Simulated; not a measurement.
# What relaxation does to 46B₂O₃–32SiO₂–11MgO–11CaO (mol %) glass

A 46B₂O₃–32SiO₂–11MgO–11CaO (mol %) glass at 2.52 g/cm³. 137 atoms were melted at 3000 K with Guillot and Sator's pair potential (2007) with the boron terms of Wang and co-workers (2018) and cooled to 300 K at 100 K/ps. After that cell and atoms were relaxed with PBE, which took the density from 2.52 to 2.41 g/cm³. The plots compare the cell that the potential left with the relaxed one, as smoothed shares.

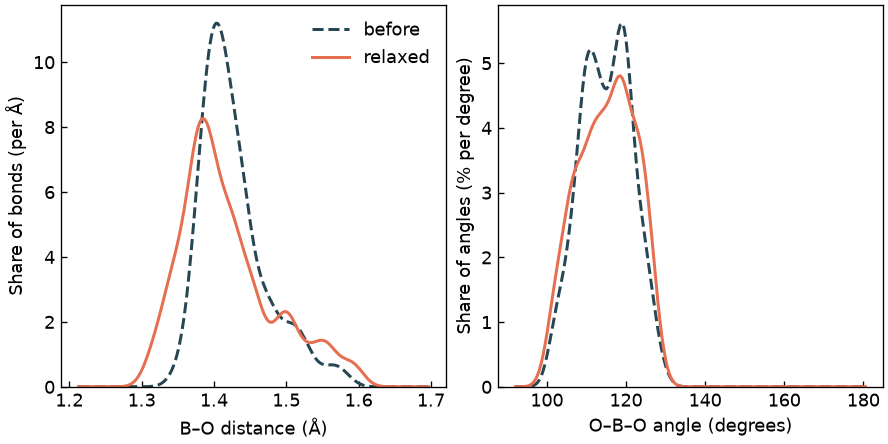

The mean B–O bond goes from 1.428 to 1.419 Å, and its spread from 0.046 to 0.065 Å. The O–B–O angles average 115.0° before and 115.1° after, with standard deviations of 6.3° and 7.1°. The relaxation frees 109 meV per atom; the start was a snapshot at 300 K, so about 39 meV of it is heat, and part of the first spread is thermal motion. Two of the 34 B atoms end with another number of O neighbours.

Unless a measurement is named, the values are calculated.

What the underlying runs cost (PBE, Ca4Mg4Si12B34O83, 137 atoms, k-mesh 1×1×1, cutoff 420 eV), all on 4 threads of Intel Xeon Platinum 8488C (Sapphire Rapids), shared host:

| run | wall time |
| --- | --- |
| SCF | 17 s |
| cell relaxation | 7.2 min |
